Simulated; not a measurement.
# H7NSi: the cost of one run

Program: an electronic-structure code. Level of theory: RKS CAM-B3LYP/6-31G*. These are calculated values, not measurements.

### 1 The system as given

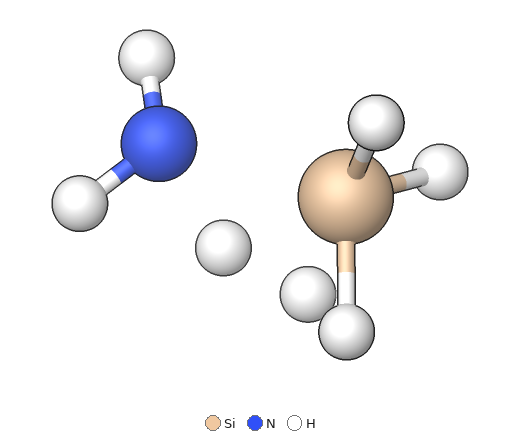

The starting structure, seen from a chosen angle (silicon light orange, nitrogen blue, hydrogen white).

Structure file:

```xyz
9

Si    0.0000    0.0000    0.0000
N     0.0000    0.0000    2.1700
H    -0.8770   -0.2713    2.7000
H     0.8770    0.2713    2.7000
H     1.3768    0.0000   -0.4862
H    -0.6877    1.1914   -0.4862
H    -0.6877   -1.1914   -0.4862
H     0.9186   -1.3949    0.5550
H     0.7292   -1.1073    1.5131
```

### 2 Pulling towards end A

Springs on the bonds that form and break draw the guess towards this end; the thresholds are loose.

Input file input.yaml:

```yaml
crystal:
  periodic: [false, false, false]
  atoms:
    - { symbol: Si, position_ang: [0.0, 0.0, 0.0] }
    - { symbol: "N", position_ang: [0.0, 0.0, 2.17] }
    - { symbol: H, position_ang: [-0.877, -0.2713, 2.7] }
    - { symbol: H, position_ang: [0.877, 0.2713, 2.7] }
    - { symbol: H, position_ang: [1.3768, 0.0, -0.4862] }
    - { symbol: H, position_ang: [-0.6877, 1.1914, -0.4862] }
    - { symbol: H, position_ang: [-0.6877, -1.1914, -0.4862] }
    - { symbol: H, position_ang: [0.9186, -1.3949, 0.555] }
    - { symbol: H, position_ang: [0.7292, -1.1073, 1.5131] }
basis:
  gaussian: { orbitals: "6-31G*" }
hamiltonian:
  xc: cam_b3lyp
relax:
  f_tol: 0.15
  max_steps: 25
  restrain:
    - { distance: [0, 7], at: 2.66, k: 30.0 }
    - { distance: [8, 1], at: 2.26, k: 30.0 }
    - { distance: [0, 1], at: 1.82, k: 30.0 }
    - { distance: [8, 7], at: 0.66, k: 30.0 }
```

Launch:

```console
$ dft run input.yaml --threads 1 --pin off --max-ram 2048MiB --backend cpu --events-out ev --progress --plain --runs-dir out
```

What time and memory should one allow on 1 thread of Arm Neoverse V1, shared host?

About 14 s, with a peak of 0.11 GiB.
